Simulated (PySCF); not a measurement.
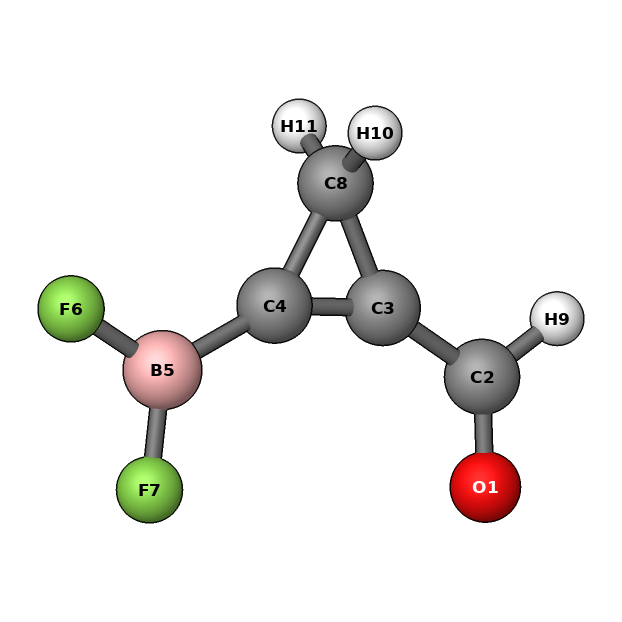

The questions are on Hirshfeld charges. Computed geometry: GFN2-xTB optimisation. No frequency run is at hand to confirm it as a minimum. Properties computed with PBE0/pcSseg-1, gas phase (PySCF 2.14.0).

List the Hirshfeld charges.

```
atom  value (e)
  O1      −0.20
  C2       0.13
  C3       0.02
  C4      −0.05
  B5       0.32
  F6      −0.14
  F7      −0.13
  C8      −0.09
  H9       0.05
 H10       0.04
 H11       0.04
```

The geometry is semi-empirical. Around B such bond lengths and angles can be off by a tenth of an ångström or more and by several degrees, and values that hang on the shape move with them.

The PBE0/pcSseg-1 NMR shielding run behind this (11 atoms in its input) took 32 s of wall time on one thread of Arm Neoverse N1, with a peak memory of 0.7 GiB. The host was shared, so the time is rough.
